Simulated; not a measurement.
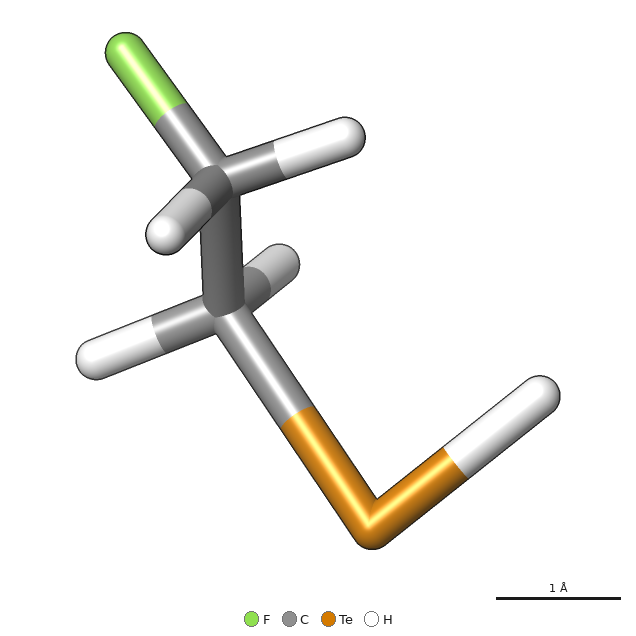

The picture shows the input geometry.

The calculation was set up as follows.

```yaml
crystal:
  periodic: [false, false, false]
  atoms:
    - {symbol: F, position_ang: [-1.921200, -0.017800, 0.822000]}
    - {symbol: C, position_ang: [-0.907800, 0.316900, -0.021900]}
    - {symbol: C, position_ang: [0.354300, -0.186300, 0.588500]}
    - {symbol: Te, position_ang: [2.131900, 0.277600, -0.670700]}
    - {symbol: H, position_ang: [-0.845900, 1.412200, -0.182400]}
    - {symbol: H, position_ang: [-1.067800, -0.152600, -1.006100]}
    - {symbol: H, position_ang: [0.570300, 0.298800, 1.593100]}
    - {symbol: H, position_ang: [0.368900, -1.270800, 0.737000]}
    - {symbol: H, position_ang: [1.405900, -0.724400, -1.876600]}
basis:
  gaussian: {orbitals: def2-SVP}
hamiltonian: {xc: pbe, dispersion: d4}
relax: {f_tol: 0.03, max_steps: 200}
```

Result (its end):

```
mean field -12155.56662922 eV, -446.7088342848 hartree, gradient 2.1e-5 eV, S^2 0.000000; 1 other end points of the search recorded, 0 dependent functions left out
the calculation of the forces begins
reference -12155.56665795 eV, -446.7088353408 hartree; 25, 25 occupied and 68, 68 virtual orbitals, 1074 factors
Total energy: -12155.73926212 eV, -446.7151784268 hartree
Atom 0 at    -1.972812     0.018862     0.853903 Å, force    -0.006654     0.001770     0.005804 eV/Å
Atom 1 at    -0.921437     0.321344    -0.005352 Å, force     0.004494    -0.003325    -0.014487 eV/Å
Atom 2 at     0.377483    -0.195704     0.582343 Å, force    -0.014430     0.029275     0.007089 eV/Å
Atom 3 at     2.094316     0.278582    -0.687404 Å, force     0.004443    -0.020229    -0.012060 eV/Å
Atom 4 at    -0.877512     1.424346    -0.150266 Å, force    -0.005182    -0.020147    -0.000168 eV/Å
Atom 5 at    -1.123717    -0.149638    -0.994163 Å, force    -0.010679     0.007347     0.007739 eV/Å
Atom 6 at     0.595935     0.296633     1.551594 Å, force     0.010310    -0.024419    -0.003487 eV/Å
Atom 7 at     0.351649    -1.290540     0.744060 Å, force     0.007129     0.019882    -0.009615 eV/Å
Atom 8 at     1.564695    -0.750285    -1.911815 Å, force     0.010570     0.009845     0.019184 eV/Å
Dipole moment:     0.134722    -0.003785    -0.097617 e Å
```

Cost: the run behind this (9 atoms in its input) took 4.8 s of wall time on 4 threads of AMD EPYC 7B13. The host was shared, and the program was a development build.
